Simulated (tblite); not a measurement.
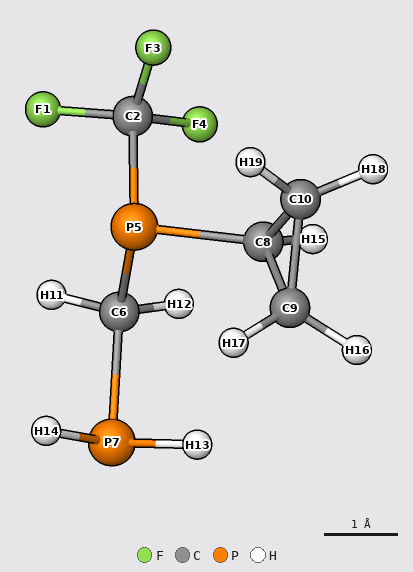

This is the input geometry for a relaxation of C5H9F3P2. A ball-and-stick model, seen from a free direction.

Theory: GFN2-xTB geometry optimisation, gas phase (tblite 0.8.0).

```xyz
19

F     1.4769    2.7494   -0.9154
C     0.3479    2.2430   -0.4070
F    -0.7331    2.6465   -1.0305
F     0.2758    2.4183    0.9136
P     0.4559    0.4993   -0.6745
C     1.8779    0.1180    0.4233
P     2.4293   -1.6585    0.4289
C    -0.9399   -0.1370    0.3160
C    -1.4755   -1.5072   -0.0343
C    -2.2804   -0.2777   -0.3727
H     2.7434    0.7083    0.1016
H     1.6554    0.4035    1.4599
H     1.1507   -2.2292    0.6779
H     2.4027   -1.8480   -0.9723
H    -0.9656    0.1597    1.3595
H    -1.8413   -2.1284    0.7874
H    -1.0453   -2.0608   -0.8532
H    -3.1715   -0.0803    0.2034
H    -2.3730   -0.0096   -1.4189
```

Question: Where does the relaxation end?

Answer: After 85 geometry steps the energy has fallen by 0.620 eV. The atom that moves furthest after the best rigid fit is H15 (0.22 Å). Largest moves by element: H 0.22 Å, P 0.21 Å, F 0.21 Å, C 0.12 Å. Among the contacts that change: C2–P5 1.767 → 1.896 Å, C2–F3 1.312 → 1.340 Å, P7–H13 1.422 → 1.397 Å, P5–C6 1.836 → 1.856 Å. Bond angles that change, for instance: C2–P5–C8 102.4° → 95.0°, F4–C2–P5 106.4° → 113.9°, F1–C2–F3 113.5° → 107.2°.

Final geometry:

```xyz
19

F     1.3404    2.8829   -0.8355
C     0.2884    2.1682   -0.4089
F    -0.7967    2.6551   -1.0254
F     0.1446    2.4466    0.8991
P     0.5199    0.3233   -0.7795
C     1.9291    0.1100    0.4086
P     2.4961   -1.6659    0.5366
C    -0.8768   -0.2252    0.2675
C    -1.5660   -1.5159   -0.0863
C    -2.2503   -0.2198   -0.3509
H     2.7791    0.6984    0.0442
H     1.6688    0.4753    1.4085
H     1.2223   -2.2014    0.7413
H     2.4278   -1.9185   -0.8353
H    -0.7953    0.0300    1.3207
H    -1.9196   -2.1364    0.7236
H    -1.1973   -2.0748   -0.9344
H    -3.0798    0.0709    0.2753
H    -2.3446    0.1067   -1.3766
```

The end point in the same view:

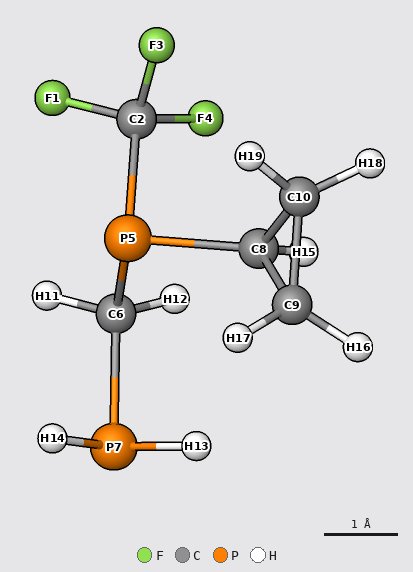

Timing: the GFN2-xTB geometry optimisation behind this (19 atoms in its input) needed 0.61 s of wall time on one thread of Intel Xeon 6975P-C, with a peak memory of 0.18 GiB. The host was shared with other jobs.
